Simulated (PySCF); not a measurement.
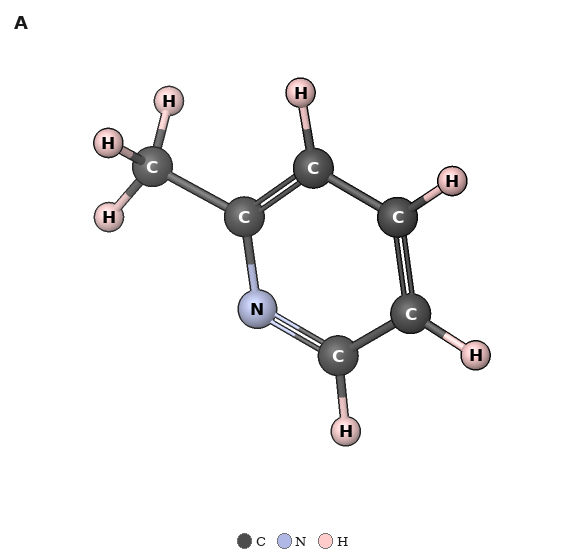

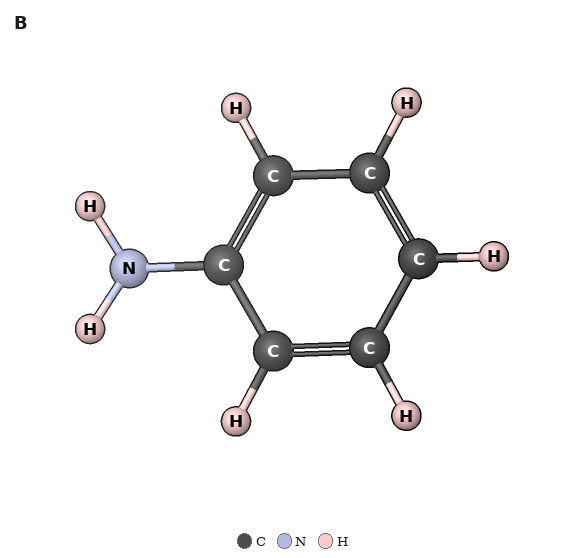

2 stationary structures of one formula. Geometries: PBE0-D3(BJ)/def2-SVP. Electronic energies: PBE0-D3(BJ)/def2-SVP (PySCF 2.14.0), without zero-point energy. No frequency run is at hand to confirm each as a minimum.

> Rank them by energy, lowest first.

B is lowest; A lies 0.178 eV above it. A is `Cc1ccccn1`, B is `Nc1ccccc1`.

Run times: of two timed runs behind this (PBE0-D3(BJ)/def2-SVP geometry optimisation; inputs of 14 atoms), the shorter took 19 s of wall time and the longer 30 s, on one thread (processor not recorded).
